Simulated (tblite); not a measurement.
# ReHO4 (ReO3(OH)) at GFN2-xTB

What is the vertical singlet–triplet gap of ReHO4 (ReO3(OH)) at GFN2-xTB? Input form: a Python script.

Program for the calculation: tblite 0.8.0.

7 further runs of the same task are left out: 7 set aside as unsound or not needed.

## 1. The system as given

The species is ReHO4 (6 atoms), meant as a singlet with charge 0. As SMILES, `[O]=[Re](=[O])(=[O])[OH]`. Geometry: a GFN2-xTB relaxation, a rough one for these elements and not checked as a minimum.

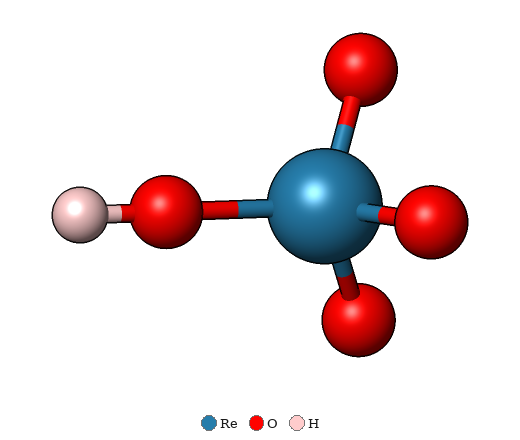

Viewed from a chosen angle; rhenium blue, oxygen red, hydrogen pink.

## 2. Energy and gradient at GFN2-xTB

The input, run.py:

```python
"""GFN2-xTB energy and gradient"""
import json
import numpy as np
from tblite.interface import Calculator
from tblite.interface import symbols_to_numbers

geometry = """
Re     0.186140     0.323100     0.193400
O      0.113730     0.228740     1.856340
O      1.806770     0.459490    -0.174770
O     -0.488460     1.796380    -0.199280
O     -0.598140    -1.037960    -0.614200
H     -1.020030    -1.769760    -1.061490
"""
lines = [l.split() for l in geometry.strip().splitlines()]
symbols = [l[0] for l in lines]
numbers = np.array(symbols_to_numbers(symbols))
positions = np.array([l[1:4] for l in lines], float) / 0.529177210903

tb = Calculator("GFN2-xTB", numbers, positions, charge=0, uhf=0)
tb.set("verbosity", 0)
tb.set("accuracy", 0.1)
tb.add("spin-polarization", 1.0)
res = tb.singlepoint()

print(f"Energy: {res.get('energy') * 627.5095:.8f} kcal/mol")
eps = np.atleast_2d(res.get("orbital-energies")) * 27.211386
occ = np.atleast_2d(res.get("orbital-occupations"))
filled = occ.sum(axis=0) if eps.shape[0] == 1 else occ[0]
homo = np.nonzero(filled > 0.5)[0].max()
print("  MO   occupation   energy/eV")
for i in range(max(0, homo - 4), min(eps.shape[1], homo + 5)):
    print(f"{i + 1:4d} {filled[i]:10.4f} {eps[0, i]:12.4f}")
mu = res.get("dipole") * 2.541746
print(f"|mu|: {np.linalg.norm(mu):.4f} D, components " + " ".join(f"{c:.4f}" for c in mu))
q = res.get("charges")
g = res.get("gradient")
print("atom     charge      dE/dx        dE/dy        dE/dz   (Eh/bohr)")
for i, s in enumerate(symbols):
    print(f"{s:<2}{i + 1:<3} {q[i]:9.4f} {g[i, 0]:12.7f} {g[i, 1]:12.7f} {g[i, 2]:12.7f}")
print(f"gradient norm {np.linalg.norm(g):.6f} Eh/bohr")
out = {k: np.asarray(res.get(k)).tolist() for k in ("energy", "gradient", "charges", "dipole", "orbital-energies", "orbital-occupations")}
out.update(symbols=symbols, positions=(positions * 0.529177210903).tolist())
json.dump(out, open("results.json", "w"))
```

On the command line:

```bash
python run.py
```

What it wrote:

```text
Energy: -12531.68220659 kcal/mol
  MO   occupation   energy/eV
  12     1.0000     -13.9512
  13     1.0000     -13.9502
  14     1.0000     -13.5491
  15     1.0000     -13.5483
  16     1.0000     -13.1923
  17     0.0000      -9.3061
  18     0.0000      -9.3032
  19     0.0000      -8.0473
  20     0.0000      -7.0258
|mu|: 7.0794 D, components -3.1381 -5.4425 -3.2633
atom     charge      dE/dx        dE/dy        dE/dz   (Eh/bohr)
Re1      0.9956   -0.0001655    0.0000147    0.0000272
O 2     -0.3080    0.0000309    0.0000257   -0.0001550
O 3     -0.3083    0.0002766   -0.0000930    0.0000278
O 4     -0.3083   -0.0001478    0.0000326    0.0000459
O 5     -0.4294   -0.0000452   -0.0000701    0.0000474
H 6      0.3584    0.0000511    0.0000902    0.0000067
gradient norm 0.000430 Eh/bohr
```

Wall time 0.29 s (1 thread of Intel Xeon at 2.50GHz (Skylake/Cascade Lake), shared host).

## 3. The triplet

The input, molecule.xyz:

```xyz
6
ReO3(OH)
Re     0.186140     0.323100     0.193400
O      0.113730     0.228740     1.856340
O      1.806770     0.459490    -0.174770
O     -0.488460     1.796380    -0.199280
O     -0.598140    -1.037960    -0.614200
H     -1.020030    -1.769760    -1.061490
```

The input, xtb_job.py:

```python
# GFN2-xTB energy and gradient
import json
import numpy as np
from tblite.interface import Calculator
from tblite.interface import symbols_to_numbers

symbols = list(map(str, np.loadtxt("molecule.xyz", skiprows=2, usecols=0, dtype=str, ndmin=1)))
numbers = np.array(symbols_to_numbers(symbols))
positions = np.loadtxt("molecule.xyz", skiprows=2, usecols=(1, 2, 3), ndmin=2) / 0.5291772

tb = Calculator("GFN2-xTB", numbers, positions, charge=0, uhf=2)
tb.set("accuracy", 0.1)
tb.add("spin-polarization", 1.0)
res = tb.singlepoint()

print(f"total energy: {res.get('energy') * 2625.4996:.8f} kJ/mol")
eps = np.atleast_2d(res.get("orbital-energies")) * 27.211386
occ = np.atleast_2d(res.get("orbital-occupations"))
filled = occ.sum(axis=0) if eps.shape[0] == 1 else occ[0]
homo = np.nonzero(filled > 0.5)[0].max()
print(f"HOMO {eps[0, homo]:.4f} eV")
if homo + 1 < eps.shape[1]:
    print(f"LUMO {eps[0, homo + 1]:.4f} eV, gap {eps[0, homo + 1] - eps[0, homo]:.4f} eV")
mu = res.get("dipole") * 2.541746
print(f"dipole: {np.linalg.norm(mu):.4f} D, components " + " ".join(f"{c:.4f}" for c in mu))
q = res.get("charges")
g = res.get("gradient")
print("atom     charge      dE/dx        dE/dy        dE/dz   (Eh/bohr)")
for i, s in enumerate(symbols):
    print(f"{s:<2}{i + 1:<3} {q[i]:9.4f} {g[i, 0]:12.7f} {g[i, 1]:12.7f} {g[i, 2]:12.7f}")
print(f"gradient norm {np.linalg.norm(g):.6f} Eh/bohr")
out = {k: np.asarray(res.get(k)).tolist() for k in ("energy", "gradient", "charges", "dipole", "orbital-energies", "orbital-occupations")}
out.update(symbols=symbols, positions=(positions * 0.529177210903).tolist())
json.dump(out, open("results.json", "w"))
```

On the command line:

```bash
python xtb_job.py
```

What it wrote:

```text
------------------------------------------------------------
  cycle        total energy    energy error   density error
------------------------------------------------------------
      1     -19.25797875296  -1.9343991E+01   3.4196719E-01
      2     -19.65876205877  -4.0078331E-01   2.1298404E-01
      3     -19.81279238799  -1.5403033E-01   1.0990726E-01
      4     -19.83269833860  -1.9905951E-02   6.3203804E-02
      5     -19.83142851040   1.2698282E-03   1.0833602E-01
      6     -19.83251210653  -1.0835961E-03   2.9202056E-02
      7     -19.83344581012  -9.3370359E-04   1.5798895E-02
      8     -19.83410560741  -6.5979729E-04   1.0554450E-02
      9     -19.83429268624  -1.8707883E-04   6.0770788E-03
     10     -19.83447138360  -1.7869735E-04   2.6388328E-03
     11     -19.83447210681  -7.2321164E-07   2.3246535E-03
     12     -19.83447343034  -1.3235295E-06   7.4364545E-04
     13     -19.83447348795  -5.7609409E-08   6.1338208E-04
     14     -19.83447498518  -1.4972344E-06   1.8269774E-04
     15     -19.83447502180  -3.6618417E-08   5.2994319E-05
     16     -19.83447502654  -4.7414801E-09   3.4178898E-05
     17     -19.83447502755  -1.0098127E-09   5.7862585E-06
     18     -19.83447502760  -5.1024074E-11   1.1191565E-06
------------------------------------------------------------

 total:                                   0.015 sec
total energy: -52075.40625118 kJ/mol
HOMO -9.4015 eV
LUMO -9.4010 eV, gap 0.0005 eV
dipole: 5.6019 D, components -2.4819 -4.3060 -2.5846
atom     charge      dE/dx        dE/dy        dE/dz   (Eh/bohr)
Re1      0.9174    0.0201995    0.0351117    0.0212668
O 2     -0.2810    0.0025536    0.0033265   -0.0620123
O 3     -0.2814   -0.0600853   -0.0051358    0.0135123
O 4     -0.2814    0.0249783   -0.0547451    0.0144782
O 5     -0.4381    0.0126314    0.0219229    0.0129641
H 6      0.3646   -0.0002774   -0.0004802   -0.0002091
gradient norm 0.120061 Eh/bohr
```

Run time: 0.37 s. Hardware: 1 thread of Intel Xeon at 2.50GHz (Skylake/Cascade Lake), shared host.

## 4. Summary of results

Level: GFN2-xTB.

| quantity | value |
| --- | --- |
| singlet: total energy | -19.97051 Eh |
| singlet: dipole moment | 7.08 D |
| singlet: HOMO energy | -13.19 eV |
| singlet: LUMO energy | -9.31 eV |
| singlet: HOMO–LUMO gap | 3.89 eV |
| singlet: largest force on an atom | 0.015 eV/Å |
| triplet: total energy | -19.83448 Eh |
| triplet: dipole moment | 5.60 D |
| triplet: HOMO energy (as the program lists it) | -9.40 eV |
| triplet: LUMO energy (as the program lists it) | -9.40 eV |
| triplet: largest force on an atom | 3.196 eV/Å |
| vertical energy of the triplet above the singlet | 3.702 eV |

At this shape the triplet lies 3.70 eV (85 kcal/mol) above the singlet. Mulliken charges (singlet) run from -0.43 on O5 to +1.00 on Re1. Mulliken charges (triplet) run from -0.44 on O5 to +0.92 on Re1.
